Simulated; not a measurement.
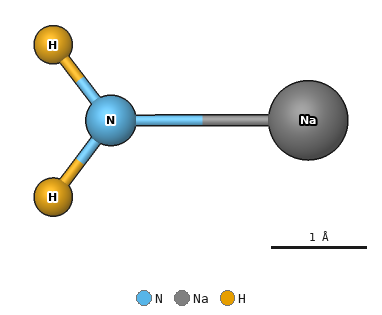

The input geometry (ball-and-stick view, seen on its broad side). Sticks mark near contacts.

## Single-point calculation of NaNH2

- system: NaNH2
- method: r2SCAN50/6-31G*, RKS

**Input**
```yaml
crystal:
  periodic: [false, false, false]
  atoms:
    - {symbol: N, position_ang: [0.756290, -4.020430, 0.862980]}
    - {symbol: Na, position_ang: [-0.396870, -5.600120, 1.560600]}
    - {symbol: H, position_ang: [0.723630, -3.603450, -0.061210]}
    - {symbol: H, position_ang: [1.609960, -3.659790, 1.275740]}
basis:
  gaussian:
    orbitals: "6-31G*"
    ghost_atoms: [{symbol: Si, position_ang: [-0.176830, -0.252720, -0.428320]}, {symbol: S, position_ang: [0.900270, -0.001920, 1.400480]}, {symbol: H, position_ang: [-1.636830, -0.063620, -0.233920]}, {symbol: H, position_ang: [0.101570, -1.647620, -0.844820]}, {symbol: H, position_ang: [0.292770, 0.691880, -1.473420]}, {symbol: H, position_ang: [0.519070, 1.273980, 1.579980]}]
hamiltonian:
  xc: {name: r2SCAN50}
```

Run as:
```bash
dft run job.yaml --threads 1 --pin off --max-ram 2610MiB --events-out events.jsonl --progress --plain --runs-dir runs
```

**Log**
```
Functional definition: r2SCAN50
  name "r2SCAN50"
  parameter a = 0.5
  parameter k0 = 0.174
  parameter k1 = 0.065
  parameter a1 = 4.9479
  exchange = (1 - a)*r2scan_x(k0 = k0, k1 = k1, a1 = a1) + a*exact_x
  correlation = r2scan_c
978 factors; their error is unknown
mean field evaluation 1: about -5928.9020 eV, gradient 5.3e1 eV
mean field evaluation 2: about -5898.1201 eV, gradient 9.0e1 eV
mean field evaluation 4: about -5934.8608 eV, gradient 3.2e0 eV
mean field evaluation 8: about -5934.9129 eV, gradient 5.3e-2 eV
mean field evaluation 16: about -5935.0854 eV, gradient 2.9e-5 eV
mean field -5935.08543295 eV, -218.1103667155 hartree, gradient 2.9e-5 eV, S^2 0.000000; 0 other end points of the search recorded, 0 dependent functions left out
reference -5935.08545142 eV, -218.1103673943 hartree; 10, 10 occupied and 74, 74 virtual orbitals, 978 factors
Total energy: -5935.08545142 eV, -218.1103673943 hartree
```

**Summary**

```csv
quantity,value
outcome,converged
total energy,−218.110367 hartree
basis functions,84
SCF solution under orbital rotations,stable
hardware,"1 thread of Intel Xeon @ 2.70GHz, 189 GiB of memory available, shared host"
wall time,5.7 s
peak memory,0.18 GiB
```
